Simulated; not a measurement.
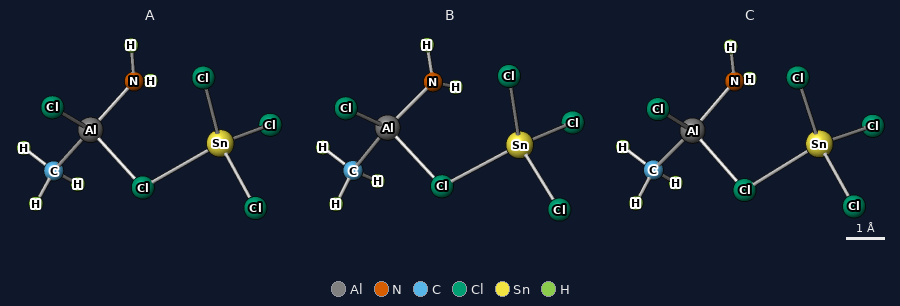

3 geometries from one constrained relaxation of CH5AlCl5NSn, in shuffled order. The picture is a ball-and-stick view, seen at a tilt.

The reaction that was planned forms Al1–Cl6, N2–Sn5 and breaks Al1–N2, Sn5–Cl6 (atoms numbered from 1 in input order).

These are results of RKS PBE0-D4/def2-SVP, not measurements. (held fixed: the distance between atoms 1 (Al) and 6 (Cl), the distance between atoms 2 (N) and 5 (Sn), the distance between atoms 1 (Al) and 2 (N), the distance between atoms 5 (Sn) and 6 (Cl), counting from 1; force threshold 0.04 eV/Å; at most 150 steps)

**Order the frames from highest to lowest energy.**

B, A, C. They are steps 0, 2, 6, at +30.6 kJ/mol, +2.36 kJ/mol relative to the last. Over 6 geometry steps the energy falls by 30.6 kJ/mol. The largest force component left free by the constraints goes from 2.3 to 0.02 eV/Å. The largest moves after the best rigid fit, 0.35 Å, are those of Cl and H atoms. Largest moves by element: Cl 0.35 Å, H 0.35 Å, Al 0.19 Å, N 0.09 Å, C 0.03 Å, Sn 0.03 Å. Near-neighbour distances that change, for instance: Al–Cl 2.038 → 2.146 Å, Al–C 2.039 → 1.956 Å, Cl–Sn 2.371 → 2.300 Å, C–H 1.091 → 1.103 Å. Among the angles between lasting bonds that change: Cl–Al–Cl 109.2° → 101.6°, N–Al–Cl 116.3° → 108.7°, N–Al–Cl 96.8° → 102.7°. The run took about 17 s of wall time on a shared GPU.

Hardware: one NVIDIA H100 GPU, with 4 threads of AMD EPYC 7R13. The host and GPU were shared, and the program was a development build.
